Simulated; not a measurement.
# Run report: WH5F2, molecular dynamics (part 1 of 5)

The run: molecular dynamics of WH5F2, multiplicity 2. Method and program: UKS B3LYP-D4/def2-SVP.

It belongs to a series of runs on one base structure; here: dynamics from the highest image of the converged band. Figures and captions count atoms from 1; the log counts them from 0 in places.

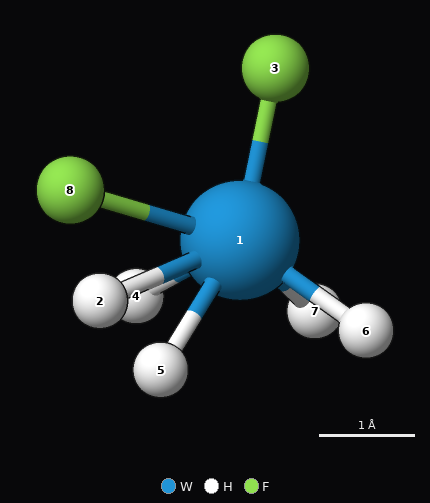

**Figure 1.** The structure as given in the input (ball-and-stick view, seen at a tilt; atoms are numbered from 1 in the order of the input). Sticks mark near contacts.

Results in brief

```json
{"quantity": "outcome", "value": "finished"}
{"quantity": "mean temperature over the second half", "value": "408 K"}
{"quantity": "trajectory", "value": "173 steps, 86.5 fs"}
{"quantity": "ensemble", "value": "nve"}
{"quantity": "temperature in the input", "value": "100.0 K"}
{"quantity": "time step", "value": "0.5 fs"}
{"quantity": "potential energy (last step)", "value": "−7336.4479 eV"}
{"quantity": "mean-field energy (last step)", "value": "−7336.2587 eV"}
{"quantity": "⟨S²⟩ (last step)", "value": "0.756"}
{"quantity": "largest force (length of the vector) (last step)", "value": "1.383 eV/Å"}
{"quantity": "hardware", "value": "2 threads of Arm Neoverse V1, 24 GiB of memory available, shared host"}
{"quantity": "wall time", "value": "9.9 min (CPU time 19 min)"}
{"quantity": "peak memory", "value": "0.22 GiB"}
```

Notes

So short a trajectory is not equilibrated.

Input
```yaml
crystal:
  periodic: [false, false, false]
  atoms:
    - { symbol: W, position_ang: [0.37419, -0.096443, 0.182509] }
    - { symbol: H, position_ang: [-0.851731, 0.083666, 1.739357] }
    - { symbol: F, position_ang: [2.192837, -0.070917, 0.518474] }
    - { symbol: H, position_ang: [-0.392431, 1.357233, -0.172141] }
    - { symbol: H, position_ang: [-1.298507, -0.373442, 0.987107] }
    - { symbol: H, position_ang: [-0.134818, -1.513936, -0.588087] }
    - { symbol: H, position_ang: [0.096576, 0.083519, -1.483371] }
    - { symbol: F, position_ang: [0.143885, 0.53032, 2.256152] }
magnetization:
  spin_polarized: true
  initial_magnetization: 1
basis:
  gaussian: { orbitals: def2-SVP }
hamiltonian:
  xc: b3lyp
  dispersion: d4
md:
  timestep: 0.5
  n_steps: 173
  ensemble: nve
  temperature: 100.0
  initial_velocities: maxwell_boltzmann
  seed: 9060
```

Command:
```bash
dft run input.yaml --threads 2 --pin off --max-ram 3072MiB --backend cpu --events-out ev --progress --plain --runs-dir out
```

Output
```
Engine: dft, aarch64-unknown-linux-gnu
Functional definition: B3LYP
  parameter a0 = 0.2
  parameter ax = 0.72
  parameter ac = 0.81
  exchange = (1 - a0 - ax)*slater_x + ax*b88_x + a0*exact_x
  correlation = (1 - ac)*vwn_rpa_c + ac*lyp_c
910 factors; integrals over basis functions are off by at most 3.1e-4 eV
mean field evaluation 1: about -7333.1697 eV, gradient 2.9e1 eV
mean field evaluation 2: about -7319.8804 eV, gradient 7.0e1 eV
mean field evaluation 4: about -7336.0554 eV, gradient 2.5e0 eV
mean field evaluation 8: about -7336.1160 eV, gradient 2.1e-1 eV
mean field evaluation 16: about -7336.1169 eV, gradient 4.2e-3 eV
mean field -7336.11687954 eV, -269.5973227243 hartree, gradient 2.4e-5 eV, S^2 0.754085; 2 other end points of the search recorded, 0 dependent functions left out
the calculation of the forces begins
reference -7336.11717114 eV, -269.5973334405 hartree; 19, 18 occupied and 66, 67 virtual orbitals, 910 factors
md step     0: t =     0.00 fs  T =   100.0 K  F+E_penalty+E_count = -7336.32783271 eV  E_kin = 0.077556 eV  conserved = -7336.25027671 eV  (49 SCF iters)
these checks for a lower state are left out or cut short: starts, cluster_reference, orbital_swaps, neighbouring_geometries, increment
910 factors; integrals over basis functions are off by at most 3.1e-4 eV
mean field evaluation 32: about -7336.0781 eV, gradient 1.9e0 eV
mean field -7336.11648763 eV, -269.5973083221 hartree, gradient 2.3e-5 eV, S^2 0.754086; 0 other end points of the search recorded, 0 dependent functions left out
the calculation of the forces begins
reference -7336.11677912 eV, -269.5973190343 hartree; 19, 18 occupied and 66, 67 virtual orbitals, 910 factors
md step     1: t =     0.50 fs  T =    99.7 K  F+E_penalty+E_count = -7336.32759632 eV  E_kin = 0.077321 eV  conserved = -7336.25027538 eV  (42 SCF iters, 7 dispersion substeps)
[... from here on the SCF iterations and repeated set-up lines of each step are left out, up to the last step ...]
md step     2: t =     1.00 fs  T =    98.9 K  F+E_penalty+E_count = -7336.32693530 eV  E_kin = 0.076666 eV  conserved = -7336.25026944 eV  (42 SCF iters, 7 dispersion substeps)
md step     3: t =     1.50 fs  T =    97.6 K  F+E_penalty+E_count = -7336.32594878 eV  E_kin = 0.075689 eV  conserved = -7336.25025962 eV  (42 SCF iters, 7 dispersion substeps)
md step     4: t =     2.00 fs  T =    96.1 K  F+E_penalty+E_count = -7336.32479758 eV  E_kin = 0.074550 eV  conserved = -7336.25024710 eV  (42 SCF iters, 7 dispersion substeps)
md step     5: t =     2.50 fs  T =    94.7 K  F+E_penalty+E_count = -7336.32368449 eV  E_kin = 0.073451 eV  conserved = -7336.25023370 eV  (41 SCF iters, 7 dispersion substeps)
md step     6: t =     3.00 fs  T =    93.6 K  F+E_penalty+E_count = -7336.32282820 eV  E_kin = 0.072607 eV  conserved = -7336.25022105 eV  (42 SCF iters, 7 dispersion substeps)
md step     7: t =     3.50 fs  T =    93.1 K  F+E_penalty+E_count = -7336.32243633 eV  E_kin = 0.072226 eV  conserved = -7336.25021032 eV  (42 SCF iters, 7 dispersion substeps)
md step     8: t =     4.00 fs  T =    93.5 K  F+E_penalty+E_count = -7336.32268271 eV  E_kin = 0.072479 eV  conserved = -7336.25020339 eV  (41 SCF iters, 7 dispersion substeps)
md step     9: t =     4.50 fs  T =    94.8 K  F+E_penalty+E_count = -7336.32368760 eV  E_kin = 0.073487 eV  conserved = -7336.25020046 eV  (42 SCF iters, 7 dispersion substeps)
md step    10: t =     5.00 fs  T =    97.1 K  F+E_penalty+E_count = -7336.32551046 eV  E_kin = 0.075309 eV  conserved = -7336.25020148 eV  (41 SCF iters, 7 dispersion substeps)
md step    11: t =     5.50 fs  T =   100.5 K  F+E_penalty+E_count = -7336.32815083 eV  E_kin = 0.077945 eV  conserved = -7336.25020596 eV  (42 SCF iters, 7 dispersion substeps)
md step    12: t =     6.00 fs  T =   104.9 K  F+E_penalty+E_count = -7336.33155700 eV  E_kin = 0.081344 eV  conserved = -7336.25021289 eV  (42 SCF iters, 7 dispersion substeps)
md step    13: t =     6.50 fs  T =   110.1 K  F+E_penalty+E_count = -7336.33564088 eV  E_kin = 0.085419 eV  conserved = -7336.25022157 eV  (42 SCF iters, 7 dispersion substeps)
md step    14: t =     7.00 fs  T =   116.1 K  F+E_penalty+E_count = -7336.34029197 eV  E_kin = 0.090061 eV  conserved = -7336.25023071 eV  (42 SCF iters, 7 dispersion substeps)
md step    15: t =     7.50 fs  T =   122.7 K  F+E_penalty+E_count = -7336.34539242 eV  E_kin = 0.095152 eV  conserved = -7336.25024063 eV  (42 SCF iters, 7 dispersion substeps)
md step    16: t =     8.00 fs  T =   129.7 K  F+E_penalty+E_count = -7336.35082314 eV  E_kin = 0.100572 eV  conserved = -7336.25025108 eV  (41 SCF iters, 7 dispersion substeps)
md step    17: t =     8.50 fs  T =   136.9 K  F+E_penalty+E_count = -7336.35646810 eV  E_kin = 0.106206 eV  conserved = -7336.25026161 eV  (42 SCF iters, 7 dispersion substeps)
md step    18: t =     9.00 fs  T =   144.3 K  F+E_penalty+E_count = -7336.36221675 eV  E_kin = 0.111945 eV  conserved = -7336.25027224 eV  (41 SCF iters, 7 dispersion substeps)
md step    19: t =     9.50 fs  T =   151.7 K  F+E_penalty+E_count = -7336.36796678 eV  E_kin = 0.117685 eV  conserved = -7336.25028227 eV  (40 SCF iters, 9 dispersion substeps)
md step    20: t =    10.00 fs  T =   159.0 K  F+E_penalty+E_count = -7336.37363445 eV  E_kin = 0.123344 eV  conserved = -7336.25029027 eV  (40 SCF iters, 9 dispersion substeps)
md step    21: t =    10.50 fs  T =   166.2 K  F+E_penalty+E_count = -7336.37917417 eV  E_kin = 0.128880 eV  conserved = -7336.25029427 eV  (41 SCF iters, 9 dispersion substeps)
md step    22: t =    11.00 fs  T =   173.2 K  F+E_penalty+E_count = -7336.38460458 eV  E_kin = 0.134312 eV  conserved = -7336.25029246 eV  (40 SCF iters, 9 dispersion substeps)
md step    23: t =    11.50 fs  T =   180.2 K  F+E_penalty+E_count = -7336.39003064 eV  E_kin = 0.139747 eV  conserved = -7336.25028403 eV  (45 SCF iters, 9 dispersion substeps)
md step    24: t =    12.00 fs  T =   187.4 K  F+E_penalty+E_count = -7336.39564626 eV  E_kin = 0.145375 eV  conserved = -7336.25027082 eV  (40 SCF iters, 9 dispersion substeps)
md step    25: t =    12.50 fs  T =   195.3 K  F+E_penalty+E_count = -7336.40170002 eV  E_kin = 0.151443 eV  conserved = -7336.25025747 eV  (40 SCF iters, 9 dispersion substeps)
md step    26: t =    13.00 fs  T =   203.9 K  F+E_penalty+E_count = -7336.40842185 eV  E_kin = 0.158171 eV  conserved = -7336.25025036 eV  (40 SCF iters, 9 dispersion substeps)
md step    27: t =    13.50 fs  T =   213.6 K  F+E_penalty+E_count = -7336.41592954 eV  E_kin = 0.165675 eV  conserved = -7336.25025408 eV  (41 SCF iters, 9 dispersion substeps)
md step    28: t =    14.00 fs  T =   224.2 K  F+E_penalty+E_count = -7336.42415937 eV  E_kin = 0.173890 eV  conserved = -7336.25026976 eV  (41 SCF iters, 9 dispersion substeps)
md step    29: t =    14.50 fs  T =   235.4 K  F+E_penalty+E_count = -7336.43285957 eV  E_kin = 0.182567 eV  conserved = -7336.25029263 eV  (41 SCF iters, 9 dispersion substeps)
md step    30: t =    15.00 fs  T =   246.7 K  F+E_penalty+E_count = -7336.44166747 eV  E_kin = 0.191353 eV  conserved = -7336.25031424 eV  (40 SCF iters, 9 dispersion substeps)
md step    31: t =    15.50 fs  T =   257.8 K  F+E_penalty+E_count = -7336.45024225 eV  E_kin = 0.199916 eV  conserved = -7336.25032609 eV  (42 SCF iters, 9 dispersion substeps)
md step    32: t =    16.00 fs  T =   268.3 K  F+E_penalty+E_count = -7336.45839691 eV  E_kin = 0.208073 eV  conserved = -7336.25032350 eV  (41 SCF iters, 9 dispersion substeps)
md step    33: t =    16.50 fs  T =   278.3 K  F+E_penalty+E_count = -7336.46617107 eV  E_kin = 0.215864 eV  conserved = -7336.25030741 eV  (41 SCF iters, 9 dispersion substeps)
md step    34: t =    17.00 fs  T =   288.2 K  F+E_penalty+E_count = -7336.47381500 eV  E_kin = 0.223531 eV  conserved = -7336.25028416 eV  (42 SCF iters, 9 dispersion substeps)
md step    35: t =    17.50 fs  T =   298.4 K  F+E_penalty+E_count = -7336.48169179 eV  E_kin = 0.231429 eV  conserved = -7336.25026287 eV  (40 SCF iters, 9 dispersion substeps)
md step    36: t =    18.00 fs  T =   309.3 K  F+E_penalty+E_count = -7336.49013434 eV  E_kin = 0.239882 eV  conserved = -7336.25025242 eV  (40 SCF iters, 9 dispersion substeps)
md step    37: t =    18.50 fs  T =   321.1 K  F+E_penalty+E_count = -7336.49930384 eV  E_kin = 0.249045 eV  conserved = -7336.25025907 eV  (40 SCF iters, 9 dispersion substeps)
md step    38: t =    19.00 fs  T =   333.7 K  F+E_penalty+E_count = -7336.50909191 eV  E_kin = 0.258808 eV  conserved = -7336.25028432 eV  (40 SCF iters, 9 dispersion substeps)
md step    39: t =    19.50 fs  T =   346.6 K  F+E_penalty+E_count = -7336.51909901 eV  E_kin = 0.268775 eV  conserved = -7336.25032364 eV  (41 SCF iters, 9 dispersion substeps)
md step    40: t =    20.00 fs  T =   358.9 K  F+E_penalty+E_count = -7336.52870824 eV  E_kin = 0.278341 eV  conserved = -7336.25036680 eV  (40 SCF iters, 9 dispersion substeps)
md step    41: t =    20.50 fs  T =   369.9 K  F+E_penalty+E_count = -7336.53725175 eV  E_kin = 0.286853 eV  conserved = -7336.25039912 eV  (40 SCF iters, 9 dispersion substeps)
md step    42: t =    21.00 fs  T =   378.9 K  F+E_penalty+E_count = -7336.54423942 eV  E_kin = 0.293833 eV  conserved = -7336.25040657 eV  (41 SCF iters, 9 dispersion substeps)
md step    43: t =    21.50 fs  T =   385.8 K  F+E_penalty+E_count = -7336.54957426 eV  E_kin = 0.299192 eV  conserved = -7336.25038198 eV  (41 SCF iters, 9 dispersion substeps)
md step    44: t =    22.00 fs  T =   391.1 K  F+E_penalty+E_count = -7336.55365254 eV  E_kin = 0.303321 eV  conserved = -7336.25033197 eV  (40 SCF iters, 9 dispersion substeps)
md step    45: t =    22.50 fs  T =   395.8 K  F+E_penalty+E_count = -7336.55725657 eV  E_kin = 0.306980 eV  conserved = -7336.25027652 eV  (40 SCF iters, 9 dispersion substeps)
md step    46: t =    23.00 fs  T =   401.0 K  F+E_penalty+E_count = -7336.56124346 eV  E_kin = 0.311003 eV  conserved = -7336.25024086 eV  (45 SCF iters, 9 dispersion substeps)
md step    47: t =    23.50 fs  T =   407.3 K  F+E_penalty+E_count = -7336.56616248 eV  E_kin = 0.315922 eV  conserved = -7336.25024090 eV  (40 SCF iters, 9 dispersion substeps)
md step    48: t =    24.00 fs  T =   414.9 K  F+E_penalty+E_count = -7336.57201709 eV  E_kin = 0.321744 eV  conserved = -7336.25027301 eV  (40 SCF iters, 9 dispersion substeps)
md step    49: t =    24.50 fs  T =   422.9 K  F+E_penalty+E_count = -7336.57832299 eV  E_kin = 0.328007 eV  conserved = -7336.25031559 eV  (41 SCF iters, 9 dispersion substeps)
md step    50: t =    25.00 fs  T =   430.8 K  F+E_penalty+E_count = -7336.58443143 eV  E_kin = 0.334088 eV  conserved = -7336.25034369 eV  (41 SCF iters, 11 dispersion substeps)
md step    51: t =    25.50 fs  T =   437.8 K  F+E_penalty+E_count = -7336.58991588 eV  E_kin = 0.339574 eV  conserved = -7336.25034180 eV  (40 SCF iters, 11 dispersion substeps)
md step    52: t =    26.00 fs  T =   444.2 K  F+E_penalty+E_count = -7336.59480909 eV  E_kin = 0.344498 eV  conserved = -7336.25031158 eV  (41 SCF iters, 11 dispersion substeps)
md step    53: t =    26.50 fs  T =   450.4 K  F+E_penalty+E_count = -7336.59958195 eV  E_kin = 0.349313 eV  conserved = -7336.25026863 eV  (40 SCF iters, 11 dispersion substeps)
md step    54: t =    27.00 fs  T =   457.3 K  F+E_penalty+E_count = -7336.60490513 eV  E_kin = 0.354671 eV  conserved = -7336.25023395 eV  (41 SCF iters, 11 dispersion substeps)
md step    55: t =    27.50 fs  T =   465.6 K  F+E_penalty+E_count = -7336.61131940 eV  E_kin = 0.361094 eV  conserved = -7336.25022587 eV  (41 SCF iters, 11 dispersion substeps)
md step    56: t =    28.00 fs  T =   475.4 K  F+E_penalty+E_count = -7336.61894949 eV  E_kin = 0.368696 eV  conserved = -7336.25025302 eV  (40 SCF iters, 11 dispersion substeps)
md step    57: t =    28.50 fs  T =   486.2 K  F+E_penalty+E_count = -7336.62736835 eV  E_kin = 0.377057 eV  conserved = -7336.25031125 eV  (41 SCF iters, 11 dispersion substeps)
md step    58: t =    29.00 fs  T =   496.8 K  F+E_penalty+E_count = -7336.63566859 eV  E_kin = 0.385286 eV  conserved = -7336.25038297 eV  (40 SCF iters, 11 dispersion substeps)
md step    59: t =    29.50 fs  T =   505.8 K  F+E_penalty+E_count = -7336.64274464 eV  E_kin = 0.392303 eV  conserved = -7336.25044142 eV  (40 SCF iters, 11 dispersion substeps)
md step    60: t =    30.00 fs  T =   512.2 K  F+E_penalty+E_count = -7336.64771359 eV  E_kin = 0.397254 eV  conserved = -7336.25046000 eV  (40 SCF iters, 11 dispersion substeps)
md step    61: t =    30.50 fs  T =   515.6 K  F+E_penalty+E_count = -7336.65031840 eV  E_kin = 0.399892 eV  conserved = -7336.25042680 eV  (40 SCF iters, 11 dispersion substeps)
md step    62: t =    31.00 fs  T =   516.7 K  F+E_penalty+E_count = -7336.65109884 eV  E_kin = 0.400744 eV  conserved = -7336.25035496 eV  (40 SCF iters, 11 dispersion substeps)
md step    63: t =    31.50 fs  T =   516.9 K  F+E_penalty+E_count = -7336.65117692 eV  E_kin = 0.400897 eV  conserved = -7336.25028008 eV  (40 SCF iters, 11 dispersion substeps)
md step    64: t =    32.00 fs  T =   517.6 K  F+E_penalty+E_count = -7336.65170870 eV  E_kin = 0.401468 eV  conserved = -7336.25024073 eV  (39 SCF iters, 11 dispersion substeps)
md step    65: t =    32.50 fs  T =   519.7 K  F+E_penalty+E_count = -7336.65330437 eV  E_kin = 0.403052 eV  conserved = -7336.25025243 eV  (39 SCF iters, 11 dispersion substeps)
md step    66: t =    33.00 fs  T =   522.8 K  F+E_penalty+E_count = -7336.65579378 eV  E_kin = 0.405496 eV  conserved = -7336.25029790 eV  (39 SCF iters, 11 dispersion substeps)
md step    67: t =    33.50 fs  T =   526.3 K  F+E_penalty+E_count = -7336.65848424 eV  E_kin = 0.408143 eV  conserved = -7336.25034150 eV  (39 SCF iters, 11 dispersion substeps)
md step    68: t =    34.00 fs  T =   529.1 K  F+E_penalty+E_count = -7336.66070304 eV  E_kin = 0.410349 eV  conserved = -7336.25035396 eV  (38 SCF iters, 11 dispersion substeps)
md step    69: t =    34.50 fs  T =   531.1 K  F+E_penalty+E_count = -7336.66224734 eV  E_kin = 0.411918 eV  conserved = -7336.25032941 eV  (44 SCF iters, 11 dispersion substeps)
md step    70: t =    35.00 fs  T =   532.8 K  F+E_penalty+E_count = -7336.66348365 eV  E_kin = 0.413199 eV  conserved = -7336.25028480 eV  (39 SCF iters, 11 dispersion substeps)
md step    71: t =    35.50 fs  T =   534.9 K  F+E_penalty+E_count = -7336.66509773 eV  E_kin = 0.414851 eV  conserved = -7336.25024657 eV  (39 SCF iters, 11 dispersion substeps)
md step    72: t =    36.00 fs  T =   538.2 K  F+E_penalty+E_count = -7336.66768131 eV  E_kin = 0.417443 eV  conserved = -7336.25023787 eV  (38 SCF iters, 11 dispersion substeps)
md step    73: t =    36.50 fs  T =   543.0 K  F+E_penalty+E_count = -7336.67136721 eV  E_kin = 0.421098 eV  conserved = -7336.25026881 eV  (39 SCF iters, 11 dispersion substeps)
md step    74: t =    37.00 fs  T =   548.4 K  F+E_penalty+E_count = -7336.67566685 eV  E_kin = 0.425334 eV  conserved = -7336.25033297 eV  (39 SCF iters, 11 dispersion substeps)
md step    75: t =    37.50 fs  T =   553.4 K  F+E_penalty+E_count = -7336.67957325 eV  E_kin = 0.429165 eV  conserved = -7336.25040852 eV  (39 SCF iters, 11 dispersion substeps)
md step    76: t =    38.00 fs  T =   556.3 K  F+E_penalty+E_count = -7336.68191005 eV  E_kin = 0.431446 eV  conserved = -7336.25046412 eV  (39 SCF iters, 11 dispersion substeps)
md step    77: t =    38.50 fs  T =   556.2 K  F+E_penalty+E_count = -7336.68182179 eV  E_kin = 0.431350 eV  conserved = -7336.25047171 eV  (39 SCF iters, 11 dispersion substeps)
md step    78: t =    39.00 fs  T =   552.9 K  F+E_penalty+E_count = -7336.67920665 eV  E_kin = 0.428785 eV  conserved = -7336.25042164 eV  (38 SCF iters, 11 dispersion substeps)
md step    79: t =    39.50 fs  T =   547.4 K  F+E_penalty+E_count = -7336.67485343 eV  E_kin = 0.424520 eV  conserved = -7336.25033361 eV  (37 SCF iters, 11 dispersion substeps)
md step    80: t =    40.00 fs  T =   541.4 K  F+E_penalty+E_count = -7336.67012924 eV  E_kin = 0.419879 eV  conserved = -7336.25025030 eV  (38 SCF iters, 11 dispersion substeps)
md step    81: t =    40.50 fs  T =   536.5 K  F+E_penalty+E_count = -7336.66632130 eV  E_kin = 0.416108 eV  conserved = -7336.25021328 eV  (38 SCF iters, 11 dispersion substeps)
md step    82: t =    41.00 fs  T =   533.5 K  F+E_penalty+E_count = -7336.66400716 eV  E_kin = 0.413772 eV  conserved = -7336.25023490 eV  (38 SCF iters, 11 dispersion substeps)
md step    83: t =    41.50 fs  T =   532.0 K  F+E_penalty+E_count = -7336.66286881 eV  E_kin = 0.412579 eV  conserved = -7336.25029028 eV  (38 SCF iters, 11 dispersion substeps)
md step    84: t =    42.00 fs  T =   530.9 K  F+E_penalty+E_count = -7336.66206458 eV  E_kin = 0.411728 eV  conserved = -7336.25033691 eV  (37 SCF iters, 11 dispersion substeps)
md step    85: t =    42.50 fs  T =   529.3 K  F+E_penalty+E_count = -7336.66087160 eV  E_kin = 0.410527 eV  conserved = -7336.25034432 eV  (37 SCF iters, 11 dispersion substeps)
md step    86: t =    43.00 fs  T =   527.2 K  F+E_penalty+E_count = -7336.65915978 eV  E_kin = 0.408850 eV  conserved = -7336.25030972 eV  (38 SCF iters, 11 dispersion substeps)
md step    87: t =    43.50 fs  T =   525.0 K  F+E_penalty+E_count = -7336.65744427 eV  E_kin = 0.407189 eV  conserved = -7336.25025539 eV  (37 SCF iters, 11 dispersion substeps)
md step    88: t =    44.00 fs  T =   523.9 K  F+E_penalty+E_count = -7336.65655431 eV  E_kin = 0.406342 eV  conserved = -7336.25021253 eV  (38 SCF iters, 11 dispersion substeps)
md step    89: t =    44.50 fs  T =   524.7 K  F+E_penalty+E_count = -7336.65714747 eV  E_kin = 0.406941 eV  conserved = -7336.25020662 eV  (38 SCF iters, 11 dispersion substeps)
md step    90: t =    45.00 fs  T =   527.4 K  F+E_penalty+E_count = -7336.65930853 eV  E_kin = 0.409061 eV  conserved = -7336.25024733 eV  (39 SCF iters, 11 dispersion substeps)
md step    91: t =    45.50 fs  T =   531.3 K  F+E_penalty+E_count = -7336.66239649 eV  E_kin = 0.412072 eV  conserved = -7336.25032482 eV  (38 SCF iters, 11 dispersion substeps)
md step    92: t =    46.00 fs  T =   534.8 K  F+E_penalty+E_count = -7336.66520298 eV  E_kin = 0.414791 eV  conserved = -7336.25041179 eV  (38 SCF iters, 11 dispersion substeps)
md step    93: t =    46.50 fs  T =   536.3 K  F+E_penalty+E_count = -7336.66638563 eV  E_kin = 0.415914 eV  conserved = -7336.25047207 eV  (34 SCF iters, 11 dispersion substeps)
```
